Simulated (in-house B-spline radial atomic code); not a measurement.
The hafnium ion Hf³⁺ in the configuration [Xe] 4f14 5d1 (high spin). It is put inside a hard spherical wall of varying radius. The calculation used an in-house B-spline radial code at this level: scalar-relativistic (spin-free one-electron X2C) Hartree-Fock, spin-polarised, average of configuration, Fermi nucleus, hard spherical wall, basis-set limit. Wanted, and plotted below: the outer orbital energies (spin up), on a scale that is linear within ±10 eV and logarithmic beyond.

The levels rise as the wall closes in: 5d↑ goes from −32.3 eV at 9.23 bohr to 290.0 eV at 1.21 bohr and passes zero between 2.16 and 1.94 bohr. On compression 4f↑ drops below 5p↑ between 1.94 and 1.21 bohr and 4f↑ drops below 5s↑ between 1.94 and 1.21 bohr; in each crossing pair the level of higher l rises less. The fastest to rise is 5d↑ (by 322.3 eV), the slowest 4f↑ (by 157.0 eV): the wall presses hardest on the most extended orbitals.

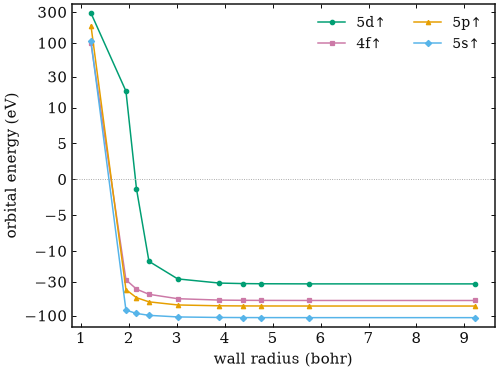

Timing: 10 timed runs behind this took 0.18 to 0.28 s of wall time each (median 0.25 s), on one thread (processor not recorded).
